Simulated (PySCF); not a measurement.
**CH$_{8}$F$_{2}$N$_{2}$Si$_{2}$: density, localisation and related maps**

Input

```
{"job": {"kind": "nmr", "xc": "PBE0", "basis": "pcSseg-1"}, "charge": 0, "multiplicity": 1}
N     -2.749293     1.129486    -0.380018
Si    -1.843349    -0.312496    -0.195383
F     -2.282518    -1.220356    -1.450686
N     -0.179565     0.135860    -0.276866
Si     1.180807    -0.916214    -0.194330
C      2.709535     0.233654    -0.101115
F      2.730328     1.097712    -1.181565
H     -2.614504     1.888098     0.266206
H     -3.720569     1.051271    -0.632137
H     -2.039538    -1.182669     0.950289
H     -0.004040     1.041358    -0.685495
H      1.115732    -1.679975     1.053858
H      1.326583    -1.799321    -1.354486
H      3.646848    -0.323744    -0.135699
H      2.719131     0.865325     0.789859
```

Command:

```sh
OMP_NUM_THREADS=1 python probes_run.py task.json out
```

Geometry: GFN2-xTB.

All numbers below come from PBE0/pcSseg-1, SCF density, gas phase, non-relativistic in PySCF.

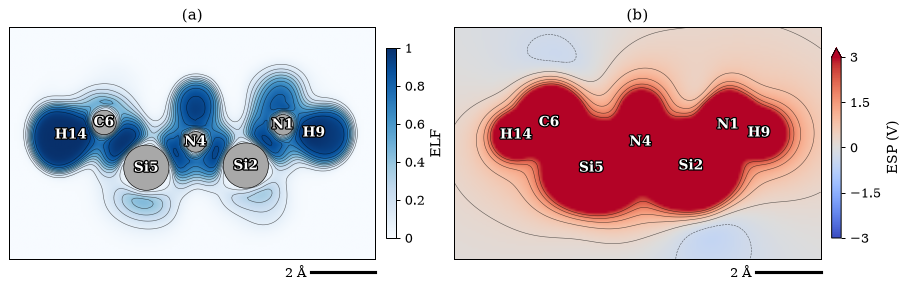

Figure 1. (a) ELF; (b) molecular electrostatic potential on the plane of atoms N4, Si5 and C6. Grey discs cover the atomic cores in the ELF map.

> Interpret the plot.

The section cuts through N, Si, C and H sites.
Si–N (1.71 Å): the ELF peaks at about 0.90 between the atoms: a shared but strongly polarised pair.
C–Si (1.92 Å): the ELF peaks at about 1 between the atoms, as expected for localised, covalent bonding.
N–H (1.01 Å): the ELF climbs to about 1 towards the hydrogen, as it does in any bond to H: a covalent bond by its length.
C–H (1.09 Å): the ELF climbs to about 1 towards the hydrogen: an ordinary covalent bond to hydrogen.
In this plane, outside the dense part of the molecule, the potential is most negative (−0.5 V) near F3, which lies off the plane.

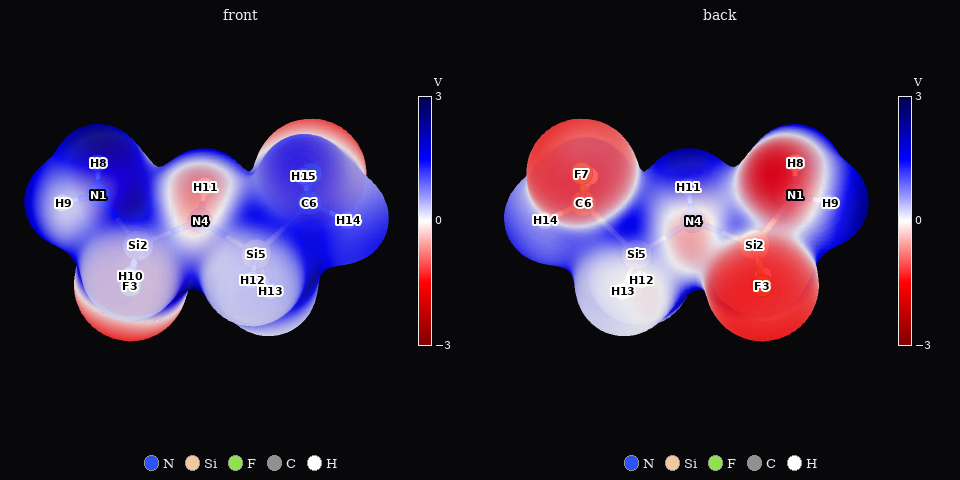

Figure 2. The electrostatic potential painted on the density surface at 0.004 e/bohr³, seen from the front and from behind; the colour scale runs from red (negative) to blue (positive).

> Describe the electrostatic potential map.

The most negative region (about −1.4 V) lies over N1 and F3, the most positive (about +2.5 V) over Si2 and Si5.

> What dipole moment does the calculation give?

Its dipole moment is 2.89 D.

Run time: the PBE0/pcSseg-1 NMR shielding run behind this (15 atoms in its input) took 54 s (wall time) on one thread of Arm Neoverse N1, with a peak memory of 0.77 GiB. The host was shared with other jobs, which can slow a run.
